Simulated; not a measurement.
This input was run:

```
crystal:
  lattice:
    - [3.4048507622, 0.0, 0.0]
    - [-1.7024253811, 2.9486872562, 0.0]
    - [0.0, 0.0, 5.429071997]
  atoms:
    - { symbol: Tl, position: [0.3333333333, 0.6666666667, 0.75] }
    - { symbol: Tl, position: [0.6666666667, 0.3333333333, 0.25] }
basis:
  ecutwfc: 600
  ecutrho_ratio: 5
kpoints:
  mp_grid: { grid: [14, 14, 8] }
  band_path:
    path:
      - [[0.0, 0.0, 0.0], [0.5, 0.0, 0.0], [0.33333333, 0.33333333, 0.0], [0.0, 0.0, 0.0], [0.0, 0.0, 0.5], [0.5, 0.0, 0.5], [0.33333333, 0.33333333, 0.5], [0.0, 0.0, 0.5]]
      - [[0.5, 0.0, 0.5], [0.5, 0.0, 0.0]]
      - [[0.33333333, 0.33333333, 0.5], [0.33333333, 0.33333333, 0.0]]
    npoints: 14
hamiltonian:
  xc: lda
scf:
  occupations: { method: gaussian, width: 0.05 }
output:
  forces: true
  stress: true
  eigenvalues: true
  populations: true
  dos: { projected: true, de: 0.02, nscf_kmesh: { grid: [21, 21, 12] } }
  bader: true
```

What does the calculation give for the electronic structure? The path is Γ–M–K–Γ–A–L–H–A|L–M|H–K.

A metal: 3 bands cross the Fermi level along this path. Bands cross the Fermi level on Γ–M, K–Γ, Γ–A, A–L, H–A, L–M and H–K, and not on M–K and L–H. At M the nearest levels lie 0.70 eV below and 0.45 eV above the Fermi level.

Spin-orbit coupling is left out, which matters for Tl.

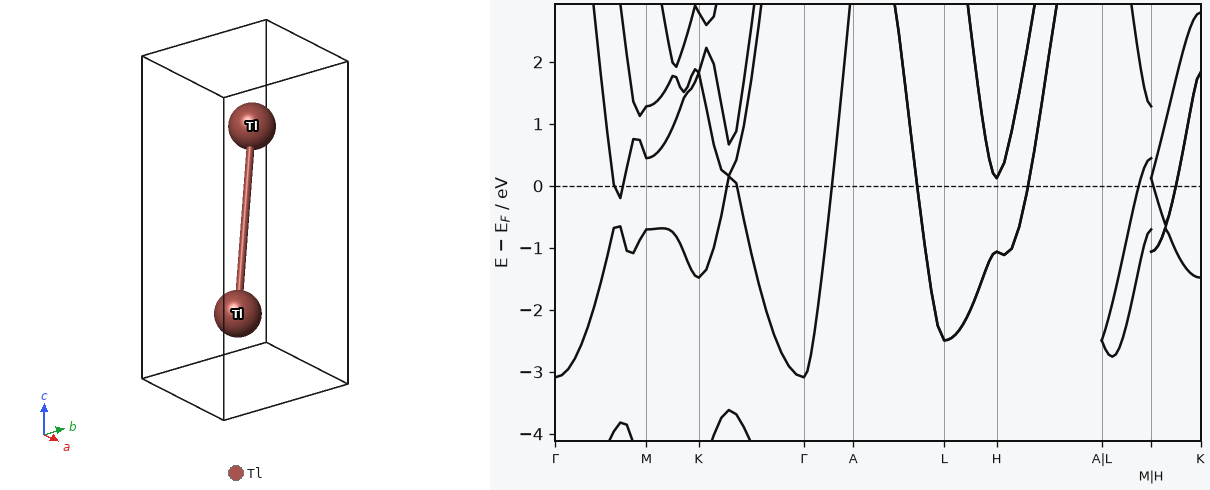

Band structure, beside the structure. Energies are counted from the Fermi level.

The LDA single point behind this (2 atoms in its input) needed 13 s (wall time) on 4 threads (processor not recorded). The program was a development build.
